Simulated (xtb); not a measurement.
# doublet [Si3AsH9]+ at 3 levels

We compute a comparison of 3 runs (GFN2-xTB, GFN0-xTB, GFN1-xTB) of doublet [Si3AsH9]+. 

The results are computed with xtb 6.7.1.

6 further runs of the same task are left out: 6 set aside as unsound or not needed.

## Step 1: The molecule

[Si3AsH9]+: 13 atoms, total charge +1, spin state doublet. SMILES of the parent species: `[SiH3][SiH]([SiH3])[AsH2]`. Geometry: a GFN2-xTB relaxation, a rough one for these elements and not checked as a minimum. This is one conformer, not always the lowest. That shape belongs to the parent species and isn't relaxed for this state.

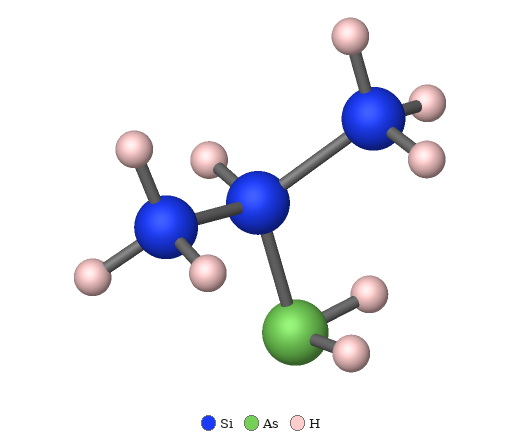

The structure, seen from a chosen angle (silicon blue, arsenic green, hydrogen pink).

## Step 2: Energy and gradient at GFN2-xTB (run 1)

The input, .CHRG:

```
1
```

The input, .UHF:

```
1
```

The input, struc.xyz:

```xyz
13
start
Si    -1.481280     1.300900    -1.043490
Si    -0.367180    -0.545690    -0.158170
Si     1.962460    -0.445910    -0.258770
As    -1.186140    -0.968290     2.016200
H     -2.941870     1.170360    -1.012710
H     -1.162320     2.518850    -0.290350
H     -1.111780     1.555110    -2.436920
H     -0.805310    -1.733370    -0.938780
H      2.604050    -1.654630     0.271530
H      2.465270     0.672710     0.547640
H      2.476610    -0.256980    -1.617190
H     -0.003990    -1.833280     2.353940
H     -0.448520     0.220230     2.567060
```

Command:

```
$ xtb struc.xyz --grad > xtb.out 2> xtb.err
```

Log:

```text
* xtb version 6.7.1
[...]
          :  # basis functions                  49          :
[...]
          :  # electrons                        25          :
[...]
          :  Hamiltonian                  GFN2-xTB          :
[...]
          :  net charge                          1          :
          :  unpaired electrons                  1          :
[...]
   *** convergence criteria satisfied after 20 iterations ***
[...]
         ::                     SUMMARY                     ::
         :::::::::::::::::::::::::::::::::::::::::::::::::::::
         :: total energy             -11.668824350144 Eh    ::
         :: gradient norm              0.045362785626 Eh/a0 ::
         :: HOMO-LUMO gap              3.642192823414 eV    ::
         ::.................................................::
         :: SCC energy               -11.757170191425 Eh    ::
         :: -> isotropic ES            0.107244398648 Eh    ::
         :: -> anisotropic ES         -0.006610426010 Eh    ::
         :: -> anisotropic XC          0.005854673570 Eh    ::
         :: -> dispersion             -0.009203151497 Eh    ::
         :: repulsion energy           0.088345841281 Eh    ::
         :: add. restraining           0.000000000000 Eh    ::
         :: total charge               1.000000000000 e     ::
         :::::::::::::::::::::::::::::::::::::::::::::::::::::
[...]
        13        1.4132           -0.5317164             -14.4687 (HOMO)
        14                         -0.3978683             -10.8265 (LUMO)
[...]
     #   Z          covCN         q      C6AA      α(0)
     1  14 Si       3.690     0.416    99.326    19.091
     2  14 Si       3.703     0.371   100.383    19.188
     3  14 Si       3.688     0.424    99.131    19.073
     4  33 As       2.864     0.111   211.089    26.628
     5   1 H        0.917    -0.032     3.670     2.996
     6   1 H        0.917    -0.050     4.096     3.166
     7   1 H        0.918    -0.046     3.996     3.126
     8   1 H        0.911    -0.071     4.664     3.378
     9   1 H        0.917    -0.033     3.710     3.012
    10   1 H        0.917    -0.047     4.014     3.133
    11   1 H        0.918    -0.036     3.768     3.036
    12   1 H        0.971     0.002     3.016     2.714
    13   1 H        0.971    -0.009     3.210     2.800
[...]
     #   Z sym  total        # sym  WBO       # sym  WBO       # sym  WBO
 ---------------------------------------------------------------------------
     1  14 Si   3.399 --     7 H    0.889     6 H    0.883     5 H    0.880
                             2 Si   0.632
     2  14 Si   3.175 --     8 H    0.875     4 As   0.816     1 Si   0.632
                             3 Si   0.626
     3  14 Si   3.406 --    11 H    0.885    10 H    0.883     9 H    0.881
                             2 Si   0.626
     4  33 As   2.952 --    13 H    0.969    12 H    0.962     2 Si   0.816
     5   1 H    0.983 --     1 Si   0.880
     6   1 H    0.985 --     1 Si   0.883
     7   1 H    0.980 --     1 Si   0.889
     8   1 H    0.995 --     2 Si   0.875
     9   1 H    0.985 --     3 Si   0.881
    10   1 H    0.987 --     3 Si   0.883
[...]
molecular dipole:
                 x           y           z       tot (Debye)
 q only:       -0.150      -0.078      -0.279
   full:       -0.254      -0.388       0.208       1.292
molecular quadrupole (traceless):
[...]
          | TOTAL ENERGY              -11.668824350144 Eh   |
          | GRADIENT NORM               0.045362785626 Eh/α |
          | HOMO-LUMO GAP               3.642192823414 eV   |
           -------------------------------------------------
[...]
```

Standard error:

```text
normal termination of xtb
```

It took 0.033 s on 1 thread of Intel Xeon 6975P-C (Granite Rapids), shared host.

## Step 3: Energy and gradient at GFN0-xTB (run 2)

.CHRG is that of step 2.

.UHF is that of step 2.

The input, geom.xyz:

```xyz
13

Si    -1.48128     1.30090    -1.04349
Si    -0.36718    -0.54569    -0.15817
Si     1.96246    -0.44591    -0.25877
As    -1.18614    -0.96829     2.01620
H     -2.94187     1.17036    -1.01271
H     -1.16232     2.51885    -0.29035
H     -1.11178     1.55511    -2.43692
H     -0.80531    -1.73337    -0.93878
H      2.60405    -1.65463     0.27153
H      2.46527     0.67271     0.54764
H      2.47661    -0.25698    -1.61719
H     -0.00399    -1.83328     2.35394
H     -0.44852     0.22023     2.56706
```

Command:

```
$ xtb --grad --gfn 0 -P 1 -- geom.xyz > geom.out 2> xtb.err
```

Log, cut to the lines that bear on the results:

```text
* xtb version 6.7.1
[...]
          :  # basis functions                  58          :
[...]
          :  # electrons                        25          :
[...]
 Zeroth order Hamiltonian       ...        0 min,  0.000 sec (  8.329%)
[...]
         ::                     SUMMARY                     ::
         :::::::::::::::::::::::::::::::::::::::::::::::::::::
         :: total energy             -11.258979383149 Eh    ::
         :: gradient norm              0.027573646498 Eh/a0 ::
         :: HOMO-LUMO gap              2.695880166481 eV    ::
         ::.................................................::
         :: H0 energy                -12.625612957113 Eh    ::
         :: repulsion energy           0.113194708242 Eh    ::
         :: electrostat energy         1.256948583856 Eh    ::
         :: -> Gsolv                   0.000000000000 Eh    ::
         ::    -> Gsasa                0.000000000000 Eh    ::
         ::    -> Gshift               0.000000000000 Eh    ::
         :: dispersion energy         -0.003509718135 Eh    ::
         :: short-range corr.          0.000000000000 Eh    ::
         :: add. restraining           0.000000000000 Eh    ::
         :: total charge               1.000000000000 e     ::
         :::::::::::::::::::::::::::::::::::::::::::::::::::::
[...]
        13        1.0004           -0.3652010              -9.9376 (HOMO)
        14                         -0.2661292              -7.2417 (LUMO)
[...]
          | TOTAL ENERGY              -11.258979383149 Eh   |
          | GRADIENT NORM               0.027573646498 Eh/α |
          | HOMO-LUMO GAP               2.695880166481 eV   |
           -------------------------------------------------
[...]
```

Standard error:

```text
normal termination of xtb
```

Run time: 0.029 s. Hardware: 1 thread of Intel Xeon 6975P-C (Granite Rapids), shared host.

## Step 4: Energy and forces at GFN1-xTB (run 3)

The input, coord:

```
$coord angs
    -1.4812800     1.3009000    -1.0434900  Si
    -0.3671800    -0.5456900    -0.1581700  Si
     1.9624600    -0.4459100    -0.2587700  Si
    -1.1861400    -0.9682900     2.0162000  As
    -2.9418700     1.1703600    -1.0127100  H
    -1.1623200     2.5188500    -0.2903500  H
    -1.1117800     1.5551100    -2.4369200  H
    -0.8053100    -1.7333700    -0.9387800  H
     2.6040500    -1.6546300     0.2715300  H
     2.4652700     0.6727100     0.5476400  H
     2.4766100    -0.2569800    -1.6171900  H
    -0.0039900    -1.8332800     2.3539400  H
    -0.4485200     0.2202300     2.5670600  H
$end
```

Command:

```
$ xtb coord --gfn 1 --grad --chrg 1 -u 1 | tee xtb.out
```

Log:

```text
* xtb version 6.7.1
[...]
          :  # basis functions                  58          :
[...]
          :  # electrons                        25          :
[...]
          :  Hamiltonian                  GFN1-xTB          :
[...]
          :  net charge                          1          :
          :  unpaired electrons                  1          :
[...]
   *** convergence criteria satisfied after 15 iterations ***
[...]
         ::                     SUMMARY                     ::
         :::::::::::::::::::::::::::::::::::::::::::::::::::::
         :: total energy             -12.275546594558 Eh    ::
         :: gradient norm              0.033097977101 Eh/a0 ::
         :: HOMO-LUMO gap              3.279950540951 eV    ::
         ::.................................................::
         :: SCC energy               -12.363946082688 Eh    ::
         :: -> electrostatic           0.094419856521 Eh    ::
         :: repulsion energy           0.094405906545 Eh    ::
         :: dispersion energy         -0.006006418414 Eh    ::
         :: halogen bond corr.         0.000000000000 Eh    ::
         :: add. restraining           0.000000000000 Eh    ::
         :: total charge               1.000000000000 e     ::
         :::::::::::::::::::::::::::::::::::::::::::::::::::::
[...]
        13        1.1174           -0.5603623             -15.2482 (HOMO)
        14                         -0.4398263             -11.9683 (LUMO)
[...]
     #   Z sym  total        # sym  WBO       # sym  WBO       # sym  WBO
 ---------------------------------------------------------------------------
     1  14 Si   3.730 --     6 H    0.883     7 H    0.883     5 H    0.877
                             2 Si   0.825     3 Si   0.110
     2  14 Si   3.937 --     4 As   1.013     8 H    0.864     1 Si   0.825
                             3 Si   0.802
     3  14 Si   3.726 --    10 H    0.884    11 H    0.880     9 H    0.879
                             2 Si   0.802     1 Si   0.110
     4  33 As   3.021 --     2 Si   1.013    13 H    0.914    12 H    0.904
     5   1 H    0.982 --     1 Si   0.877
     6   1 H    0.985 --     1 Si   0.883
     7   1 H    0.982 --     1 Si   0.883
     8   1 H    0.989 --     2 Si   0.864
     9   1 H    0.984 --     3 Si   0.879
    10   1 H    0.986 --     3 Si   0.884
[...]
          | TOTAL ENERGY              -12.275546594558 Eh   |
          | GRADIENT NORM               0.033097977101 Eh/α |
          | HOMO-LUMO GAP               3.279950540951 eV   |
           -------------------------------------------------
[...]
```

Standard error:

```text
normal termination of xtb
```

Wall time 0.037 s (1 thread of Intel Xeon 6975P-C (Granite Rapids), shared host).

## Step 5: Overview of the runs

| run | level | energy (Eh) | HOMO energy (eV) | LUMO energy (eV) | dispersion energy (kJ/mol) | wall time |
| --- | --- | --- | --- | --- | --- | --- |
| 1 | GFN2-xTB | -11.668824 | -14.47 | -10.83 | -24.16 | 0.033 s |
| 2 | GFN0-xTB | -11.258979 | -9.94 | -7.24 | -9.21 | 0.029 s |
| 3 | GFN1-xTB | -12.275547 | -15.25 | -11.97 | -15.77 | 0.037 s |

## Step 6: Results

| quantity | value |
| --- | --- |
| run 3: total energy | -12.27555 Eh |
| run 3: HOMO energy (partly filled) | -15.25 eV |
| run 3: LUMO energy | -11.97 eV |
| run 3: dispersion energy | -15.77 kJ/mol |
| run 3: largest force on an atom | 0.967 eV/Å |

What this shows: Force-field and semi-empirical energies have zeros of their own, so their totals don't compare. All runs together took 0.099 s, the longest 0.037 s.
